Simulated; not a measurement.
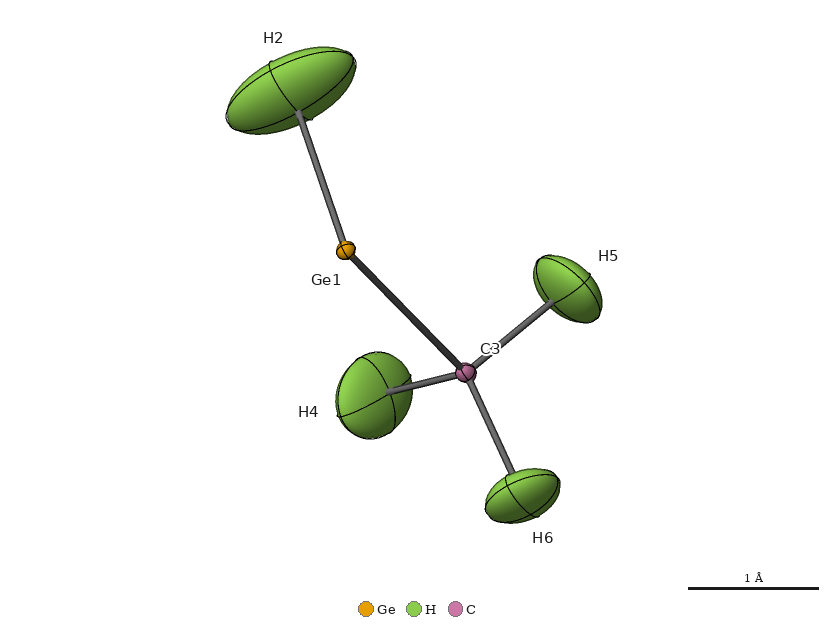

Displacement ellipsoids at the 50 % level, enlarged 1.5 times, from the internal vibrations of the free molecule (harmonic, no overall translation or rotation; no half-axis is drawn under 0.075 Å). Vibrations computed with RKS PBE0-D4/def2-TZVP. Temperature: 0 K (zero-point motion alone).

List U_eq and the three principal root-mean-square amplitudes for each kind of atom.

```tsv
atom	U_eq (Å²)	rms amplitudes (Å)
Ge1	0.00003	0.002, 0.004, 0.009
H2	0.0294	0.093, 0.150, 0.238
C3	0.00094	0.019, 0.024, 0.043
H4, H5	0.0190	0.073, 0.137, 0.182
H6	0.0135	0.073, 0.132, 0.133
```

The PBE0-D4/def2-TZVP vibrational analysis behind this (6 atoms in its input) took 55 s of wall time on one NVIDIA H100 GPU, with 2 threads (processor not recorded). The GPU was shared with other jobs. The program was a development build.
